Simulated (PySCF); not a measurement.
Rh⁻: atomic calculation

Rh⁻, configuration 1s2 2s2 2p6 3s2 3p6 3d10 4s2 4p6 4d8 5s2, multiplicity 3. Computed at this level: unrestricted HF, x2c-TZVPPall plus 1 even-tempered diffuse shell per l, spin-free X2C-1e, Gaussian nucleus (PySCF).

**The input**
```python
from pyscf import gto, scf, dft, mp, cc
import basis_set_exchange as bse
mol = gto.M(atom="Rh 0 0 0", charge=-1, spin=2, symmetry="D2h",
            basis=gto.basis.parse(bse.get_basis("x2c-TZVPPall", elements=["Rh"], fmt="nwchem", augment_diffuse=1)),
            nucmod="G")
mf = scf.UHF(mol).sfx2c1e()
mf.irrep_nelec = {'Ag': (9, 7), 'B1g': (2, 2), 'B2g': (2, 2), 'B3g': (2, 2), 'B1u': (3, 3), 'B2u': (3, 3), 'B3u': (3, 3)}
mf.kernel()
```

The script is an equivalent of what the driver set up; the driver started from orbitals of its own, so the log can be shorter than this script's would be, and it computed the properties (radii, ⟨L²⟩, response) afterwards. It held the occupations shell by shell, which the script's counts by irreducible representation don't always enforce.

Hardware: 1 CPU thread, shared host.

**The program's output (extracts)**
```
damping factor = 0
level_shift factor = 0
DIIS = <class 'pyscf.scf.diis.CDIIS'>
diis_start_cycle = 1
diis_space = 10
diis_damp = 0
SCF conv_tol = 1e-09
SCF conv_tol_grad = None
number electrons alpha = 24  beta = 22
cycle= 1 E= -4781.18574005523  delta_E= -0.00715  |g|= 0.0334  |ddm|= 0.0461
cycle= 2 E= -4781.18602517949  delta_E= -0.000285  |g|= 0.00768  |ddm|= 0.00956
cycle= 3 E= -4781.18604594156  delta_E= -2.08e-05  |g|= 0.00251  |ddm|= 0.00527
cycle= 4 E= -4781.18604806535  delta_E= -2.12e-06  |g|= 0.000829  |ddm|= 0.00159
cycle= 5 E= -4781.18604913892  delta_E= -1.07e-06  |g|= 0.000166  |ddm|= 0.00287
cycle= 6 E= -4781.18604923776  delta_E= -9.88e-08  |g|= 8.12e-05  |ddm|= 0.00177
cycle= 7 E= -4781.18604929205  delta_E= -5.43e-08  |g|= 4.98e-05  |ddm|= 0.00165
cycle= 8 E= -4781.18604933754  delta_E= -4.55e-08  |g|= 2.3e-05  |ddm|= 0.00233
cycle= 9 E= -4781.18604934993  delta_E= -1.24e-08  |g|= 2.61e-06  |ddm|= 0.00186
cycle= 10 E= -4781.18604935001  delta_E= -8.09e-11  |g|= 2.8e-07  |ddm|= 0.000159
converged SCF energy = -4781.18604935001  <S^2> = 2.0881002  2S+1 = 3.0581695
```

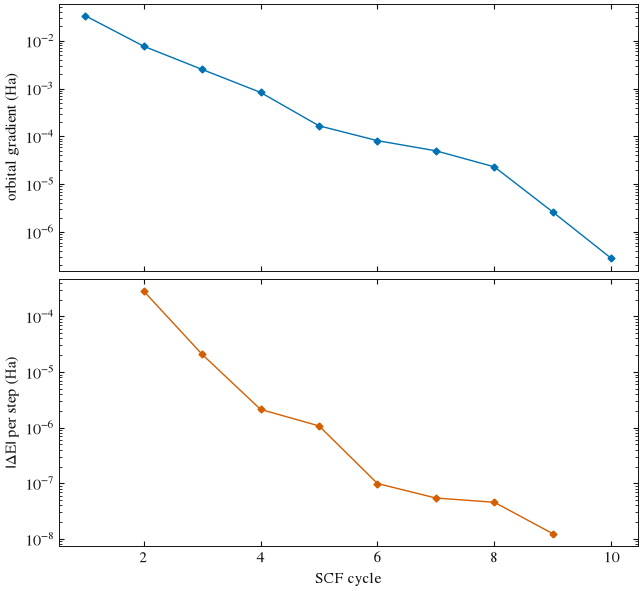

Fig. 1: Convergence: orbital gradient and change of the energy from step to step (the smallest changes aren't drawn) against the SCF cycle. The residual falls at every step. It goes from 0.033 to 2.8×10⁻⁷ in 10 steps.

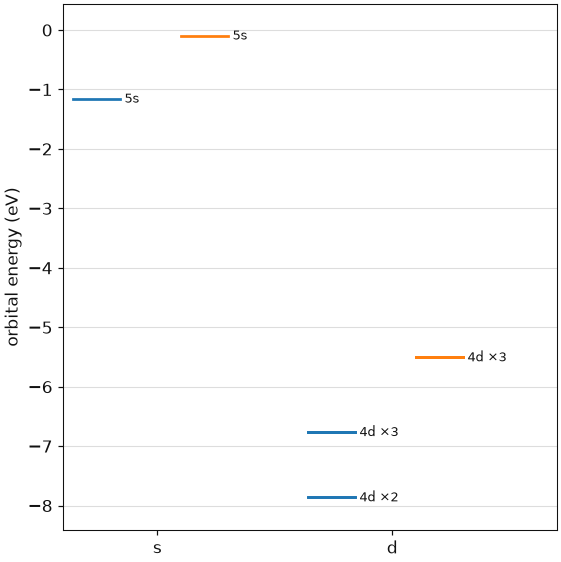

Fig. 2: Orbital energies of the mean field, from the top down to −7.86 eV, by angular momentum, α spin at the left of each column and β at the right; ×n counts the orbitals under one label. The highest filled orbital is 5s β at −0.105 eV, the lowest empty one p β at 2.85 eV.

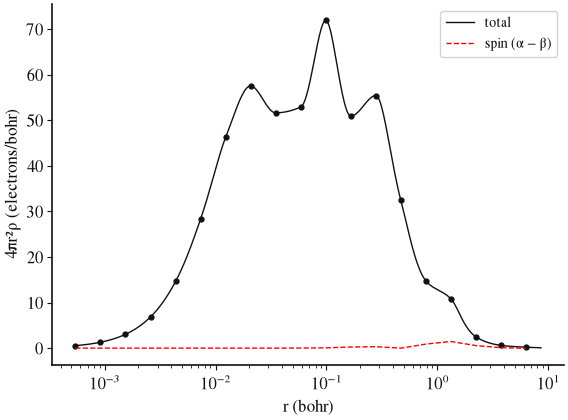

Fig. 3: Spherically averaged radial density 4πr²ρ of the mean field and its spin part; markers are the stored points, which are sparse, and the line is a monotone interpolation between them. The largest stored value is 71.9 electrons/bohr at r = 0.099 bohr. Root-mean-square radii of the shells: 3s 0.415, 3p 0.419, 4s 1.05, 4p 1.17, 4d 1.74, 5s 5.28 bohr.

**Summary**

- outcome: converged
- total energy: −4781.1860 hartree
- ⟨S²⟩: 2.088
- ⟨L²⟩: 12.05
- SCF iterations: 10
- CPU time: 40 s (integrals apart)

**Remarks**

Radii and densities are those of the two-component orbitals, without the picture-change correction, so the innermost s shells come out slightly too small (about 1 % for 1s near Z = 40, more for heavier atoms). Limits: unstable response matrix: no polarizability.
